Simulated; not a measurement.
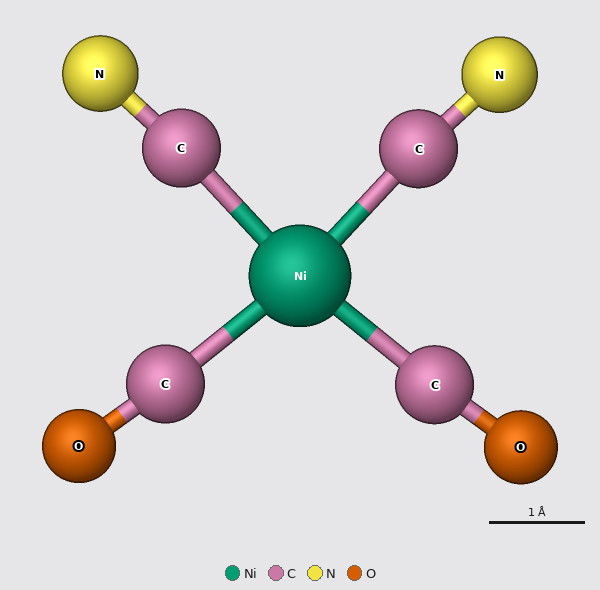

*The structure (ball-and-stick view, seen on its broad side). Sticks mark near contacts.*

## C4N2NiO2: single-point calculation

C4N2NiO2 (cis-Ni(CN)2(CO)2), set up with RKS B3LYP/cc-pVTZ.

The geometry comes from this level: PBE0-D4/def2-SVP.

Input file:
```yaml
crystal:
  periodic: [false, false, false]
  atoms:
    - {symbol: Ni, position_ang: [-0.082872, -0.082870, 0.000745]}
    - {symbol: C, position_ang: [1.755894, -0.016626, -0.028061]}
    - {symbol: N, position_ang: [2.917187, -0.067307, -0.047153]}
    - {symbol: C, position_ang: [-0.016676, 1.756079, 0.013875]}
    - {symbol: N, position_ang: [-0.067352, 2.917485, 0.023888]}
    - {symbol: C, position_ang: [-1.899584, 0.112091, 0.030598]}
    - {symbol: O, position_ang: [-3.010927, 0.292075, 0.049112]}
    - {symbol: C, position_ang: [0.112153, -1.899745, -0.015940]}
    - {symbol: O, position_ang: [0.292178, -3.011181, -0.027053]}
basis:
  gaussian: {orbitals: cc-pVTZ, point_charges: [{charge: -1.00, position_ang: [7.286, 0.593, 0.212]}]}
hamiltonian: {xc: {name: B3LYP}}
smearing: {width: 0.1}
```

Run on 4 threads of Arm Neoverse N1, 23 GiB of memory available, shared host.

Run as:
```bash
dft run in.yaml --threads 4 --pin off --events-out ev --progress --plain --max-ram 8704MiB
```

What the program printed:
```
Error: YAML parse error: error: line 16 column 1: unknown field `smearing`, expected one of crystal, accuracy, basis, kpoints, hamiltonian, magnetization, projection, total_charge, correlation, batch, efield, external_charges, scf, relax, neb, saddle, md, ramp, phonons, dielectric, real_time, elastic, magnetic_configurations, gw, evaluate, workflow, output, checkpoint, execution
  --> <input>:16:1
   |
14 |   gaussian: {orbitals: cc-pVTZ, point_charges: [{charge: -1.00, p…
15 | hamiltonian: {xc: {name: B3LYP}}
16 | smearing: {width: 0.1}
   | ^ unknown field `smearing`, expected one of crystal, accuracy, basis, kpoints, hamiltonian, magnetization, projection, total_charge, correlation, batch, efield, external_charges, scf, relax, neb, saddle, md, ramp, phonons, dielectric, real_time, elastic, magnetic_configurations, gw, evaluate, workflow, output, checkpoint, execution
```

Outcome:

| quantity | value |
| --- | --- |
| outcome | refused by the program |

What went wrong:

A setting was made wrong on purpose: key. The program refused the input: “YAML parse error: error: line 16 column 1: unknown field `smearing`, expected one of crystal, accuracy, basis, kpoints, hamiltonian, magnetization, projection, total_charge, correlation, batch, efield, external_charges, scf, relax, neb, saddle, md, ramp, phonons, dielectric, real_time, elastic, …”

Timing: the run behind this (9 atoms in its input) lasted 0.05 s of wall time on 4 threads of Arm Neoverse N1. The machine was shared, and the program was a development build.
